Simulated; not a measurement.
The neutral curium atom; electrons: [Rn] 5f6 6d2 7s2 (high spin). The calculation used the in-house radial solver at this level: scalar-relativistic Kohn-Sham, PBE, spin-polarised, spherical densities, finite nucleus.

```
Z 96
configuration [Rn] 5f6 6d2 7s2
relativity scalar-relativistic
functional pbe,pbe
spin polarised
nucleus finite rms 5.8153 fm
c 137.035999084
```

Launched within a batch that task.json describes:
```bash
python run_ks.py task.json out
```

Wanted: the number of electrons inside radius r (solid) and the radial density 4πr²ρ (dashed).

The count levels off at 96 electrons. Half of them lie within 0.336 bohr, 90 % within 1.48 bohr and 99 % within 4.08 bohr. The radial density has minima at 0.0161, 0.0702 and 0.195 bohr, where the count stands at 1.8, 10.8 and 30.1; these part the shells that the density resolves.

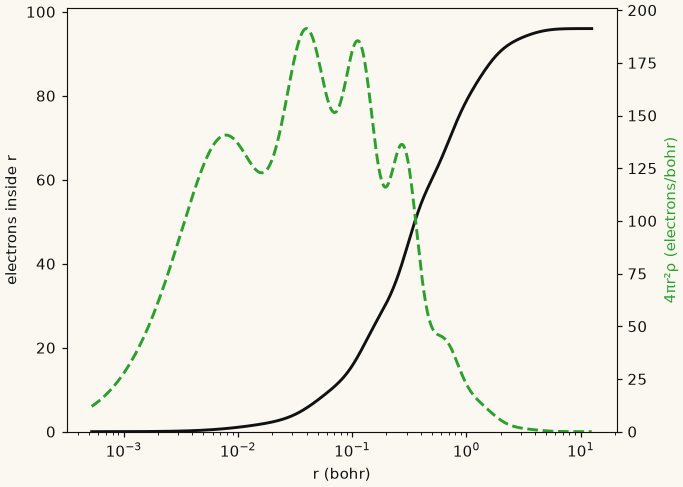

The run behind this took 0.38 s of wall time on one thread (processor not recorded).
